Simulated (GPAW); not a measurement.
# Cu chain with CO on top of one atom: current against bias, fitted and tested on a withheld row

System: Cu chain with CO on top of one atom, 13 Cu, 1 C and 1 O in the cell. Cell as run: a = 9.000, b = 9.000, c = 29.900 Å, angles 90.0, 90.0, 90.0°, 15 atoms. From the study “Geometry or basis: what sets the conductance of a Cu chain with CO on top of one atom”.

Method: GPAW LCAO, PAW setups; relaxation of the junction within the symmetry of its start, lead ends held; GPAW LCAO, PAW setups; Landauer transmission from Green's functions with principal layers (ASE), zero bias (GPAW 26.7.0). Settings shared by all rows: DZP basis, PBE, grid spacing 0.18 Å, smearing width 0.1 eV, energies (-2, 2, 0.025) eV, broadening 0.0001 eV, 1×1×3 SCF mesh, 16 k-points along the leads, period 6.9 Å, temperature 300 K. This run has no spin polarisation, although Cu can carry a moment. The leads kept an estimated spacing and the cell its length, so the junction may be under some tension or compression. The geometry comes from the orbital basis, which tends to overbind, and kept the symmetry of the start, so a structure of lower symmetry may lie lower. The run had no spin polarisation, so a magnetic state, which chains and small molecules with open shells often have, wasn't tested. The currents use the zero-bias T(E) throughout, which holds only while the bias is small against the distance to the nearest feature.

Current through one cell, from the zero-bias transmission. not self-consistent under bias; the bias window is split evenly.

Computed values, one withheld:

```tsv
bias (V)	current (μA)
0.1	5.86
0.2	11.70
0.5	?
1	51.88
1.5	67.97
2	87.31
```

Q: What current should the row at bias = 0.5 V hold? Fit a suitable law to the other rows.

**Law.** With a transmission fixed at zero bias and a window split evenly, the current is odd in the bias: the first term is the conductance and the next ones follow the change of the transmission across the window. In symbols, I = c1 V + c3 V³ + c5 V⁵, with current in μA.

**Fit.** Least squares on 5 rows gives c1 = 59.965, c3 = -9.5956 and c5 = 1.3792.

```tsv
bias (V)	computed	fit	computed − fit
0.1	5.86	5.987	-0.127
0.2	11.70	11.917	-0.217
1	51.88	51.749	0.131
1.5	67.97	68.036	-0.066
2	87.31	87.300	0.010
```

In this fit the linear term is a conductance of 0.774 G₀ (G₀ = 77.48 μS).

**Prediction.** At bias = 0.5 V the law predicts 28.826 μA. The computed value is 28.77 μA, 0.056 below the prediction (0.2 % of it). The row lies between fitted rows, so this is an interpolation. The miss is smaller than the rms residual of the fit, 0.130.

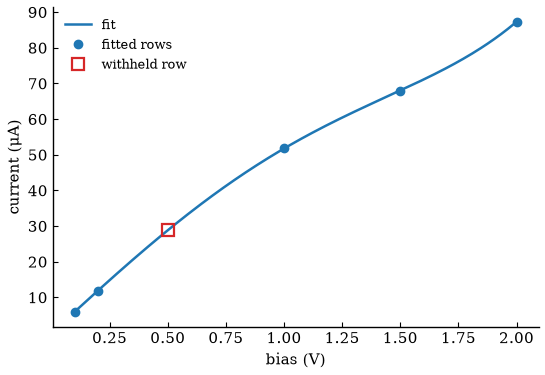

The rows, the fitted law and the withheld row.

Cost of the run (GPAW, transmission, PBE, LCAO, Cu13CO, 15 atoms, k-mesh 1×1×3, basis dzp, transverse mesh 1×1): 75 s of wall time on 1 thread of Arm Neoverse V1, shared host.

[Logs are printed without paths, hosts, clocks, repeated set-up lines and the standing remarks that a program may print on its own settings, such as how far it seeks lower states.]

[Hosts, paths, dates, database ids (printed as entryN), source tags and the programs' standing remarks are cut or masked in the printed files.]
